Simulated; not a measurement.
# La2Sc: from a guess to a relaxed structure

Aim: relax a trial structure of La2Sc and see where it ends.

Computed with an electronic-structure code (DFT PBE, scalar-relativistic, plane waves, PAW, unless a step's input says otherwise).

1 further run of the same task is left out (it didn't finish).

## 1. Starting point

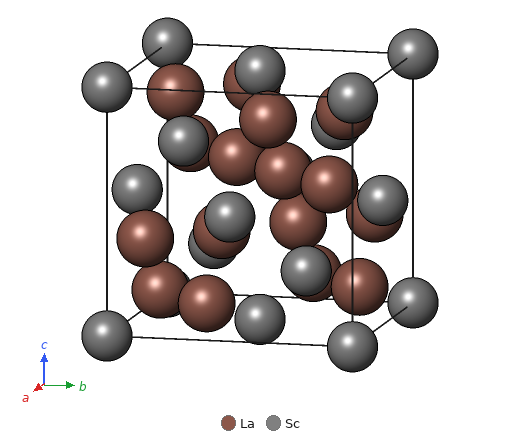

Start, viewed slightly off an axis; lanthanum brown, scandium grey. Atoms on the faces are drawn again on the opposite ones. The cell drawn here is the conventional one.

As a file:

```
La Sc
1.0
     0.00000    4.24674    4.24674
     4.24674    0.00000    4.24674
     4.24674    4.24674    0.00000
La Sc
4 2
Direct
  0.62500 0.62500 0.62500
  0.12500 0.62500 0.62500
  0.62500 0.62500 0.12500
  0.62500 0.12500 0.62500
  0.00000 0.00000 0.00000
  0.25000 0.25000 0.25000
```

Recipe of the guess: species swapped into a database cell of LaOs2 (Fd-3m, No. 227), with Sc on the La sites and La on the Os sites. Its size is a rough estimate.

## 2. A first look at the guess

input.yaml reads:

```yaml
crystal:
  lattice:
    - [0.0, 4.24674104, 4.24674104]
    - [4.24674104, 0.0, 4.24674104]
    - [4.24674104, 4.24674104, 0.0]
  atoms:
    - { symbol: La, position: [0.625, 0.625, 0.625] }
    - { symbol: La, position: [0.125, 0.625, 0.625] }
    - { symbol: La, position: [0.625, 0.625, 0.125] }
    - { symbol: La, position: [0.625, 0.125, 0.625] }
    - { symbol: Sc, position: [0.0, 0.0, 0.0] }
    - { symbol: Sc, position: [0.25, 0.25, 0.25] }
basis:
  ecutwfc: 420
kpoints:
  mp_grid: { grid: [4, 4, 4] }
hamiltonian:
  xc: pbe
scf:
  occupations: { method: gaussian, width: 0.1 }
  lower_state_search: "off"
output:
  forces: true
  stress: true
  eigenvalues: true
```

Run with:

```console
$ dft run input.yaml --threads 1 --pin off --max-ram 2048MiB --backend cpu --events-out ev --progress --plain --runs-dir out
```

The program printed, cut to the lines that bear on the results:

```text
[...]
SCF converged after 6 iterations
Free energy (F): -29267.877063 eV
[...]
E sigma→0 (E₀):  -29267.850505 eV
Entropy (-TS):   -0.053115 eV (-8.853 meV/atom)
Fermi energy:    14.112648 eV
[...]
--- Forces (eV/Å), atoms counted from 1 ---
  atom   1  La    -0.00000000     0.00000000    -0.00000000
  atom   2  La     0.00000000    -0.00000000     0.00000000
  atom   3  La     0.00000000     0.00000000     0.00000000
  atom   4  La    -0.00000000     0.00000000    -0.00000000
  atom   5  Sc    -0.00000000    -0.00000000    -0.00000000
  atom   6  Sc     0.00000000    -0.00000000     0.00000000
[...]
--- Stress (GPa, compression-positive) ---
       14.627651       0.000000       0.000000
        0.000000      14.627651       0.000000
        0.000000       0.000000      14.627651
  P = ⅓ Tr σ = 14.6277 GPa (146.277 kbar)
--- Band table (eV; the first three rows and the last of 8) ---
[...]
```

Run time: 4.2 s. Hardware: 1 thread of Arm Neoverse V1, shared host; peak memory 0.43 GiB.

The probe gives pressure 14.6 GPa, largest force 0.00 eV/Å, gap on this mesh none (metal). A guess like this is first relaxed loosely on the coarse mesh.

## 3. Coarse relaxation

input.yaml, as its differences from that of step 2:

```diff
@@ -25 +25,6 @@
   eigenvalues: true
+relax:
+  adjacent_minimum: "off"
+  f_tol: 0.04
+  max_steps: 70
+  cell: { stress_tol: 0.4 }
```

Run with:

```console
$ dft run input.yaml --threads 1 --pin off --max-ram 2048MiB --backend cpu --events-out ev --progress --plain --runs-dir out
```

The program printed:

```text
Warning: RAYON_NUM_THREADS=1 ignored (pool sized by the plan → 1); use --threads N
Engine: dft, aarch64-unknown-linux-gnu
Pseudopotentials: kind: paw
Pseudopotential: La, paw, valence charge 11, recommended cutoff 420 eV (normal), La.paw
Pseudopotential: Sc, paw, valence charge 11, recommended cutoff 420 eV (normal), Sc.paw
Functional definition: PBE
  parameter kappa = 0.804
  parameter beta = 0.06672455060314922
  exchange = pbe_x(kappa = kappa, mu = beta*pi^2/3)
  correlation = pbe_c(beta = beta)
Crystal: 6 atoms, lattice volume = 153.178 Å³
Basis set: ecut = 420 eV, 2975 PW (Γ), exchange–correlation on 90×90×90 points (8 copies of the dense FFT grid, shifted against one another)
Bands: 40, of which v1, the nominal top of the filled ones, is band 33 counted from 1 (32 counted from 0)
Symmetry: 48 space group operations
Space group: Fd-3m (ITA 227), of the structure as read, at distance tolerance 5.4e-5 Å
k-points: 8 of 64
Non-local potential: La, projectors of the file, l = 0: 3, l = 1: 2, l = 2: 2, l = 3: 3
Non-local potential: Sc, projectors of the file, l = 0: 3, l = 1: 2, l = 2: 3, l = 3: 1
PAW form: soft (Blöchl's): semilocal exchange-correlation on the pseudo side does not see the compensation charge
PAW one-centre angular grid: La, 590 points (default); XC on 64 Gauss nodes
PAW one-centre angular grid: Sc, 590 points (default); XC on 64 Gauss nodes
Initial density: superposition of atomic densities (neutral atoms: chi_scale 0, normalization atom), corrected by the library's trained network
Initial wavefunctions: pseudopotential atomic-orbital guess
Functional: x = pbe(κ = 0.804, μ = 0.2195149727645171), c = pbe(β = 0.06672455060314922)
SCF iter   1: F=—  HF=-29267.908732 eV  |F-HF|=—  |Δ(HF+E_count)|=         —  Δρ=6.39e-3  dr2=1.82e-1  ethr=1.77e-3  ⟨swp⟩=5.5  Hψ=1494  notcnv=0
preconditioner: auto → Resta (q_TF=auto, 2.371 Å⁻¹)  ε∞=4.5  [insulator: Δε(μ)=0.153 eV  Ē_g=10.428 eV  σ=0.100 eV  W_gap=0.58  n_scr=26 (ndim 8)  ℏωp=19.4 eV  f_vac=0.000  D(μ)=11.60/eV (n_scr^D=136)  ε∞_Penn≈4.5]
SCF iter   2: F=—  HF=-29267.879481 eV  |F-HF|=—  |Δ(HF+E_count)|=   2.93e-2  Δρ=2.61e-3  dr2=1.39e-2  ethr=2.76e-4  ⟨swp⟩=2.8  Hψ=563  notcnv=0  defer=7
SCF iter   3: F=—  HF=-29267.877218 eV  |F-HF|=—  |Δ(HF+E_count)|=   2.26e-3  Δρ=1.07e-3  dr2=2.04e-3  ethr=2.11e-5  ⟨swp⟩=2.0  Hψ=521  notcnv=0  defer=7
SCF iter   4: F=—  HF=-29267.876979 eV  |F-HF|=—  |Δ(HF+E_count)|=   2.39e-4  Δρ=1.97e-4  dr2=5.99e-5  ethr=3.09e-6  ⟨swp⟩=2.2  Hψ=553  notcnv=0  defer=7
SCF iter   5: F=—  HF=-29267.877063 eV  |F-HF|=—  |Δ(HF+E_count)|=   8.39e-5  Δρ=3.05e-5  dr2=1.44e-6  ethr=9.08e-8  ⟨swp⟩=2.2  Hψ=521  notcnv=0  defer=7
SCF iter   6: F=-29267.877063 eV  HF=-29267.877063 eV  |F-HF|=5.87e-9  |Δ(HF+E_count)|=   9.79e-8  Δρ=6.87e-6  dr2=6.55e-8  ethr=1.52e-10  ⟨swp⟩=11.0  Hψ=1731  notcnv=0
SCF 1 converged in 6 iterations: F = -29267.877063 eV  dr2 = 6.55e-8
relax step   1: F+E_penalty+E_count = -29267.87706266 eV  Δ(F+E_penalty+E_count) = +0.000e0 eV  max|allowed force component| = 2.698e-18 eV/Å  Δτ_max = 0.0000 Å  P = +14.628 GPa  Ω = 153.178 Å³  (6 SCF iters, dr2 threshold 1.00e-7 eV, accepted)
Crystal: 6 atoms, lattice volume = 176.333 Å³
Basis set: ecut = 420 eV, 3479 PW (Γ), exchange–correlation on 90×90×90 points (8 copies of the dense FFT grid, shifted against one another)
Initial density: handed on by an earlier stage of this run
Initial wavefunctions: those handed on with the density
SCF iter   1: F=—  HF=-29269.634126 eV  |F-HF|=—  |Δ(HF+E_count)|=         —  Δρ=2.11e-2  dr2=3.00e0  ethr=3.10e-3  ⟨swp⟩=11.1  Hψ=1613  notcnv=0
preconditioner: auto → Kerker (q_TF=auto, 2.316 Å⁻¹)  [metal: Δε(μ)=0.061 eV  Ē_g=10.117 eV  σ=0.100 eV  W_gap=0.31  n_scr=26 (ndim 8)  ℏωp=18.0 eV  f_vac=0.000  D(μ)=12.50/eV (n_scr^D=136)]
SCF iter   2: F=—  HF=-29269.372634 eV  |F-HF|=—  |Δ(HF+E_count)|=   2.61e-1  Δρ=7.99e-3  dr2=4.41e-1  ethr=3.10e-3  ⟨swp⟩=2.8  Hψ=444  notcnv=0
SCF iter   3: F=—  HF=-29269.324769 eV  |F-HF|=—  |Δ(HF+E_count)|=   4.79e-2  Δρ=1.54e-3  dr2=7.09e-3  ethr=6.68e-4  ⟨swp⟩=2.4  Hψ=428  notcnv=0
SCF iter   4: F=—  HF=-29269.323747 eV  |F-HF|=—  |Δ(HF+E_count)|=   1.02e-3  Δρ=3.95e-4  dr2=4.72e-4  ethr=1.07e-5  ⟨swp⟩=2.0  Hψ=635  notcnv=0
SCF iter   5: F=—  HF=-29269.323821 eV  |F-HF|=—  |Δ(HF+E_count)|=   7.43e-5  Δρ=1.08e-4  dr2=2.53e-5  ethr=7.15e-7  ⟨swp⟩=2.6  Hψ=540  notcnv=0
SCF iter   6: F=—  HF=-29269.323819 eV  |F-HF|=—  |Δ(HF+E_count)|=   1.74e-6  Δρ=3.61e-5  dr2=2.14e-6  ethr=3.83e-8  ⟨swp⟩=2.4  Hψ=599  notcnv=0
SCF iter   7: F=-29269.323820 eV  HF=-29269.323820 eV  |F-HF|=6.88e-10  |Δ(HF+E_count)|=   5.02e-7  Δρ=5.98e-6  dr2=6.78e-8  ethr=9.09e-10  ⟨swp⟩=8.9  Hψ=1719  notcnv=0
SCF 2 converged in 7 iterations: F = -29269.323820 eV  dr2 = 6.78e-8
relax step   2: F+E_penalty+E_count = -29269.32381977 eV  Δ(F+E_penalty+E_count) = -1.447e0 eV  max|allowed force component| = 2.236e-17 eV/Å  Δτ_max = 0.0000 Å  P = +6.136 GPa  Ω = 176.333 Å³  energy of the carried Pulay correction = -2.001e-3 eV  (7 SCF iters, dr2 threshold 6.00e-7 eV, accepted)
Crystal: 6 atoms, lattice volume = 197.873 Å³
Basis set: ecut = 420 eV, 3839 PW (Γ), exchange–correlation on 90×90×90 points (8 copies of the dense FFT grid, shifted against one another)
SCF iter   1: F=—  HF=-29270.009445 eV  |F-HF|=—  |Δ(HF+E_count)|=         —  Δρ=1.76e-2  dr2=2.44e0  ethr=3.10e-3  ⟨swp⟩=11.5  Hψ=1509  notcnv=0
preconditioner: auto → Kerker (q_TF=auto, 2.272 Å⁻¹)  [metal: Δε(μ)=0.083 eV  Ē_g=1.485 eV  σ=0.100 eV  W_gap=0.43  n_scr=50 (ndim 8)  ℏωp=11.2 eV  f_vac=0.000  D(μ)=12.63/eV (n_scr^D=136)]
SCF iter   2: F=—  HF=-29269.819417 eV  |F-HF|=—  |Δ(HF+E_count)|=   1.90e-1  Δρ=6.20e-3  dr2=3.16e-1  ethr=3.10e-3  ⟨swp⟩=3.1  Hψ=454  notcnv=0
SCF iter   3: F=—  HF=-29269.784848 eV  |F-HF|=—  |Δ(HF+E_count)|=   3.46e-2  Δρ=1.12e-3  dr2=5.07e-3  ethr=4.79e-4  ⟨swp⟩=2.9  Hψ=656  notcnv=0
SCF iter   4: F=—  HF=-29269.784267 eV  |F-HF|=—  |Δ(HF+E_count)|=   5.81e-4  Δρ=3.02e-4  dr2=3.54e-4  ethr=7.68e-6  ⟨swp⟩=3.0  Hψ=625  notcnv=0
SCF iter   5: F=—  HF=-29269.784374 eV  |F-HF|=—  |Δ(HF+E_count)|=   1.07e-4  Δρ=6.98e-5  dr2=9.92e-6  ethr=5.37e-7  ⟨swp⟩=2.0  Hψ=362  notcnv=0
SCF iter   6: F=—  HF=-29269.784376 eV  |F-HF|=—  |Δ(HF+E_count)|=   1.88e-6  Δρ=1.68e-5  dr2=8.43e-7  ethr=9.09e-10  ⟨swp⟩=11.1  Hψ=2117  notcnv=0
SCF iter   7: F=-29269.784376 eV  HF=-29269.784376 eV  |F-HF|=6.53e-9  |Δ(HF+E_count)|=   1.62e-8  Δρ=3.61e-6  dr2=3.34e-8  ethr=9.09e-10  ⟨swp⟩=6.8  Hψ=1365  notcnv=0
SCF 3 converged in 7 iterations: F = -29269.784376 eV  dr2 = 3.34e-8
relax step   3: F+E_penalty+E_count = -29269.78437631 eV  Δ(F+E_penalty+E_count) = -4.606e-1 eV  max|allowed force component| = 1.561e-17 eV/Å  Δτ_max = 0.0000 Å  P = +1.082 GPa  Ω = 197.873 Å³  energy of the carried Pulay correction = -3.628e-3 eV  (7 SCF iters, dr2 threshold 6.00e-7 eV, accepted)
Crystal: 6 atoms, lattice volume = 203.185 Å³
Basis set: ecut = 420 eV, 3943 PW (Γ), exchange–correlation on 90×90×90 points (8 copies of the dense FFT grid, shifted against one another)
iter 1 solved again at ethr=1.67e-4 eV; its pass at ethr=3.10e-3 eV (dr2=1.10e-1 eV) is discarded
SCF iter   1: F=—  HF=-29269.814900 eV  |F-HF|=—  |Δ(HF+E_count)|=         —  Δρ=3.67e-3  dr2=1.12e-1  ethr=1.67e-4  ⟨swp⟩=1.0  Hψ=1780  notcnv=0
preconditioner: auto → Kerker (q_TF=auto, 2.262 Å⁻¹)  [metal: Δε(μ)=0.014 eV  Ē_g=1.504 eV  σ=0.100 eV  W_gap=0.08  n_scr=50 (ndim 8)  ℏωp=11.1 eV  f_vac=0.000  D(μ)=11.09/eV (n_scr^D=112)]
SCF iter   2: F=—  HF=-29269.805248 eV  |F-HF|=—  |Δ(HF+E_count)|=   9.65e-3  Δρ=1.23e-3  dr2=1.37e-2  ethr=1.67e-4  ⟨swp⟩=2.0  Hψ=384  notcnv=0
SCF iter   3: F=—  HF=-29269.803647 eV  |F-HF|=—  |Δ(HF+E_count)|=   1.60e-3  Δρ=3.55e-4  dr2=2.81e-4  ethr=2.08e-5  ⟨swp⟩=2.0  Hψ=558  notcnv=0
SCF iter   4: F=—  HF=-29269.803719 eV  |F-HF|=—  |Δ(HF+E_count)|=   7.22e-5  Δρ=1.18e-4  dr2=1.04e-4  ethr=4.26e-7  ⟨swp⟩=2.1  Hψ=598  notcnv=0
SCF iter   5: F=—  HF=-29269.803711 eV  |F-HF|=—  |Δ(HF+E_count)|=   7.62e-6  Δρ=2.11e-5  dr2=1.02e-6  ethr=1.57e-7  ⟨swp⟩=2.0  Hψ=369  notcnv=0
SCF iter   6: F=-29269.803711 eV  HF=-29269.803711 eV  |F-HF|=1.32e-8  |Δ(HF+E_count)|=  4.22e-10  Δρ=5.06e-6  dr2=7.63e-8  ethr=9.09e-10  ⟨swp⟩=9.1  Hψ=1821  notcnv=0
SCF 4 converged in 6 iterations: F = -29269.803711 eV  dr2 = 7.63e-8
relax step   4: F+E_penalty+E_count = -29269.80371118 eV  Δ(F+E_penalty+E_count) = -1.933e-2 eV  max|allowed force component| = 2.101e-17 eV/Å  Δτ_max = 0.0000 Å  P = +0.122 GPa  Ω = 203.185 Å³  energy of the carried Pulay correction = -4.000e-3 eV  (6 SCF iters, dr2 threshold 6.00e-7 eV, accepted)
Initial wavefunctions: pseudopotential atomic-orbital guess (no wavefunctions were taken with the density)
iter 1 solved again at ethr=5.41e-6 eV; its pass at ethr=3.10e-3 eV (dr2=3.57e-3 eV) is discarded
SCF iter   1: F=—  HF=-29269.818046 eV  |F-HF|=—  |Δ(HF+E_count)|=         —  Δρ=3.01e-4  dr2=2.34e-5  ethr=5.41e-6  ⟨swp⟩=2.9  Hψ=2275  notcnv=0
eigensolver tolerance schedule: the retry pair's looser diagonalisation over-reported the residual by 151.66 of it (diagonalisation noise at 0.36 of the residual, at the tolerance the schedule requests for it); recorded, not acted on — ethr = c·dr2/N_el stays at c = 1.0e-1
preconditioner: auto → Kerker (q_TF=auto, 2.262 Å⁻¹)  [metal: Δε(μ)=0.022 eV  Ē_g=1.496 eV  σ=0.100 eV  W_gap=0.12  n_scr=50 (ndim 8)  ℏωp=11.1 eV  f_vac=0.000  D(μ)=11.15/eV (n_scr^D=112)]
SCF iter   2: F=—  HF=-29269.818108 eV  |F-HF|=—  |Δ(HF+E_count)|=   6.19e-5  Δρ=1.61e-4  dr2=6.20e-6  ethr=3.54e-8  ⟨swp⟩=2.0  Hψ=584  notcnv=0
SCF iter   3: F=—  HF=-29269.818015 eV  |F-HF|=—  |Δ(HF+E_count)|=   9.28e-5  Δρ=1.43e-5  dr2=1.15e-7  ethr=9.39e-9  ⟨swp⟩=2.0  Hψ=561  notcnv=0
iter 4 did not close the SCF: its close was put off for the readings that it lacked (scf_convergence_deferred on its scf_iter line)
SCF iter   4: F=-29269.818015 eV  HF=-29269.818015 eV  |F-HF|=2.30e-9  |Δ(HF+E_count)|=   1.72e-7  Δρ=1.78e-6  dr2=3.75e-9  ethr=1.74e-10  ⟨swp⟩=2.5  Hψ=575  notcnv=0
iter 5 did not close the SCF: its close was put off for the readings that it lacked (scf_convergence_deferred on its scf_iter line)
SCF iter   5: F=-29269.818015 eV  HF=-29269.818015 eV  |F-HF|=4.73e-11  |Δ(HF+E_count)|=   2.94e-9  Δρ=4.67e-7  dr2=4.31e-10  ethr=5.68e-12  ⟨swp⟩=2.0  Hψ=560  notcnv=0
SCF iter   6: F=-29269.818015 eV  HF=-29269.818015 eV  |F-HF|=3.64e-12  |Δ(HF+E_count)|=  1.09e-10  Δρ=9.48e-8  dr2=2.30e-11  ethr=1.00e-12  ⟨swp⟩=3.8  Hψ=1198  notcnv=0
SCF 5 converged in 6 iterations: F = -29269.818015 eV  dr2 = 2.30e-11
relax step   5: F+E_penalty+E_count = -29269.81801550 eV  Δ(F+E_penalty+E_count) = -1.430e-2 eV  max|allowed force component| = 2.024e-17 eV/Å  Δτ_max = 0.0000 Å  P = +0.272 GPa  Ω = 203.185 Å³  stress off target by 2.72e-1 GPa  SCF on the basis re-selected at this cell (its energy is not comparable with the rows above)  (6 SCF iters)
basis re-selected at this cell: Δ(F+E_penalty+E_count) = -1.430e-2 eV, ΔP = +0.150 GPa vs the last step (what re-selecting the basis moved, of the pressure what is left beyond the Pulay correction that the steps carried, after the strain that the cell walked since its last selection, with what the two solves' SCF thresholds leave and, on support functions, any second-order correction that the steps lacked; it is no measure of the basis error at this ecutwfc). This SCF's stress stands 2.72e-1 GPa from its target on what of the cell is left free (relax.cell.stress_tol is 4.00e-1 GPa) and its largest allowed force component is 2.02e-17 eV/Å (relax.f_tol is 4.00e-2 eV/Å): within both
SCF converged after 6 iterations
Free energy (F): -29269.818015 eV
Harris-Foulkes:  -29269.818015 eV  (|F-HF|=3.64e-12)
Internal energy: -29269.762259 eV  (E = F + TS)
E sigma→0 (E₀):  -29269.790137 eV
Entropy (-TS):   -0.055756 eV (-9.293 meV/atom)
Fermi energy:    10.172188 eV
--- Per-component energies (eV) ---
  E_band       = -549.000001
  E_kinetic    = 1294.960415
  E_local      = -3248.752018  (includes V_loc(G=0)·N_el)
  E_nonlocal   = 544.449869
  E_hartree    = 1095.266565
  E_xc         = -765.946607
  E_vxc        = -848.703348  (∫ρ·V_xc dr)
  E_paw        = -23573.931777  (= ΣΔE_a)
  E_vpaw       = -481.487915  (= ΣTr[D̂ρ^β])
  E_aug_tail   = 0.000019  (compensation charges beyond the density's cutoff)
  E_ewald      = -4615.808726
  E_smearing   = -0.055756  (= −TS)
  E_closure    = 0.000000  (closes the sum)
  Σ components = -29269.818015   (vs F -29269.818015, Δ=0.00e0)
--- Forces (eV/Å), atoms counted from 1 ---
  atom   1  La    -0.00000000    -0.00000000    -0.00000000
  atom   2  La    -0.00000000     0.00000000    -0.00000000
  atom   3  La    -0.00000000     0.00000000     0.00000000
  atom   4  La     0.00000000     0.00000000     0.00000000
  atom   5  Sc     0.00000000     0.00000000    -0.00000000
  atom   6  Sc    -0.00000000    -0.00000000     0.00000000
  max |Σ_I F_I| component: 4.05e-18 eV/Å
--- Stress (GPa, compression-positive) ---
        0.271955       0.000000      -0.000000
        0.000000       0.271955      -0.000000
       -0.000000      -0.000000       0.271955
  P = ⅓ Tr σ = 0.2720 GPa (2.720 kbar)
--- Band table (eV; the first three rows and the last of 8) ---
  k-point 0: bands = ["-40.3319", "-40.3300", "-22.6609", "-22.1496", "-22.1496", "-22.1496", "-18.9056", "-18.9056", "-18.9056", "-18.8953", "-18.8953", "-18.8953", "-8.1667", "-6.8935", "-6.8935", "-6.8935", "-6.4533", "-6.4533", "-5.3351", "-5.3351", "-5.3351", "-5.0272", "-5.0272", "-5.0272", "6.4272", "7.6490", "8.6715", "8.6715", "8.6715", "9.1036", "9.1036", "9.1036", "10.1430", "10.1430", "10.6634", "10.6634", "10.9172", "10.9172", "10.9172", "11.2296"]
  k-point 1: bands = ["-40.3317", "-40.3302", "-22.6110", "-22.2076", "-22.1500", "-22.1500", "-18.9062", "-18.9062", "-18.9051", "-18.8954", "-18.8947", "-18.8947", "-7.9441", "-6.8131", "-6.7900", "-6.7900", "-6.3787", "-6.3787", "-5.5305", "-5.5305", "-5.4763", "-5.3345", "-5.0665", "-5.0665", "6.8719", "8.1089", "8.3994", "9.0203", "9.0203", "9.2005", "9.3516", "9.3516", "10.3389", "10.3389", "10.6018", "10.6129", "10.6129", "10.8264", "10.8264", "11.2156"]
  k-point 2: bands = ["-40.3314", "-40.3305", "-22.5403", "-22.2863", "-22.1504", "-22.1504", "-18.9067", "-18.9067", "-18.9041", "-18.8960", "-18.8943", "-18.8943", "-7.6895", "-6.7042", "-6.7042", "-6.3485", "-6.3336", "-6.0665", "-6.0665", "-5.9665", "-5.9665", "-5.3339", "-5.0841", "-5.0841", "7.7478", "7.9282", "8.4078", "9.0580", "9.5157", "9.5157", "9.8325", "9.8325", "10.0566", "10.0566", "10.6128", "10.6128", "10.6507", "10.6507", "11.0670", "11.1532"]
  k-point 7: bands = ["-40.3309", "-40.3309", "-22.4154", "-22.4154", "-22.1513", "-22.1513", "-18.9071", "-18.9071", "-18.9004", "-18.9004", "-18.8933", "-18.8933", "-7.1211", "-7.1211", "-6.5164", "-6.5164", "-6.1274", "-6.1274", "-6.0839", "-6.0839", "-5.6010", "-5.6010", "-5.3100", "-5.3100", "8.2806", "8.2806", "9.1129", "9.1129", "9.6126", "9.6126", "9.9903", "9.9903", "10.1941", "10.1941", "10.2290", "10.2290", "10.4746", "10.4746", "10.6992", "10.6992"]
--- Relaxed structure (4 steps of the walk, 4 accepted, 1 SCFs on fresh bases) ---
  F+E_penalty+E_count = -29269.81801550 eV   max|allowed force component| = 2.024e-17 eV/Å   (the final SCF, on the basis selected at the relaxed cell)
  cell:  # Å, volume = 203.1854 Å³
    - [1.171935567565986e-33, 4.666101511763274, 4.666101511763274]
    - [4.666101511763275, -6.974290470025839e-34, 4.666101511763274]
    - [4.666101511763275, 4.666101511763274, 9.58566863688483e-34]
  atoms:
    - { symbol: La, position: [0.6250000000000001, 0.6249999999999999, 0.625] }
    - { symbol: La, position: [0.1250000000000001, 0.6249999999999999, 0.6249999999999999] }
    - { symbol: La, position: [0.625, 0.625, 0.125] }
    - { symbol: La, position: [0.625, 0.12499999999999994, 0.625] }
    - { symbol: Sc, position: [5.647933073901682e-36, 1.260604883647803e-35, -3.717105158526237e-35] }
    - { symbol: Sc, position: [0.25, 0.24999999999999997, 0.25] }
```

It took 25 s on 1 thread of Arm Neoverse V1, shared host; peak memory 0.46 GiB.

Relaxation path:

| step | energy from step 1 (eV/cell) | largest force component (eV/Å) | pressure (GPa) | volume (Å³) |
| --- | --- | --- | --- | --- |
| 1 | 0.0000 | 0.0000 | 14.63 | 153.18 |
| 2 | -1.4468 | 0.0000 | 6.14 | 176.33 |
| 3 | -1.9073 | 0.0000 | 1.08 | 197.87 |
| 4 | -1.9266 | 0.0000 | 0.12 | 203.19 |
| 5 | -1.9410 | 0.0000 | 0.27 | 203.19 |

Step 1 is the start. Step 5 repeats the geometry before it on a plane-wave basis chosen anew for that cell, so its energy need not be comparable with the rows above.

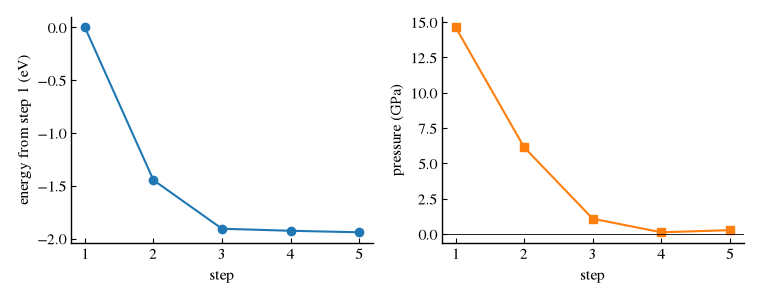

Energy and pressure along the relaxation.

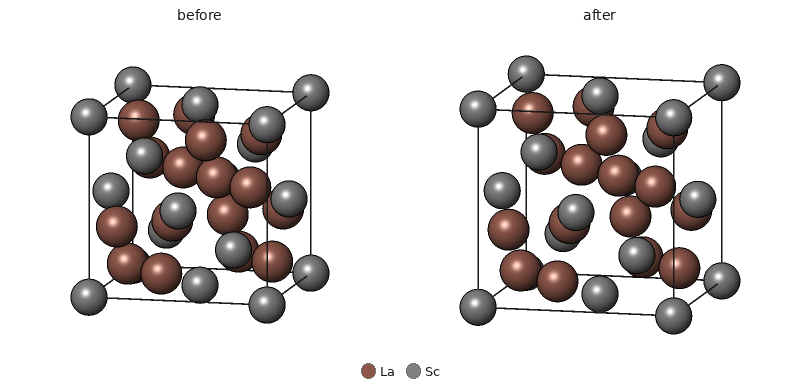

Before and after, at one scale.

Lengths and angles in the start's conventional setting:

|  | before | after | change |
| --- | --- | --- | --- |
| a (Å) | 8.493 | 9.332 | +9.9 % |
| b (Å) | 8.493 | 9.332 | +9.9 % |
| c (Å) | 8.493 | 9.332 | +9.9 % |
| volume (Å³/atom) | 25.53 | 33.86 | +32.6 % |
| shortest distance (Å) | 3.003 | 3.299 | +9.9 % |
| space group (0.01 Å) | Fd-3m | Fd-3m | same |

Forces and stress were held to the start's 48 operations: a distortion of lower symmetry was not tested.

(Continued in part 2 of 2.)
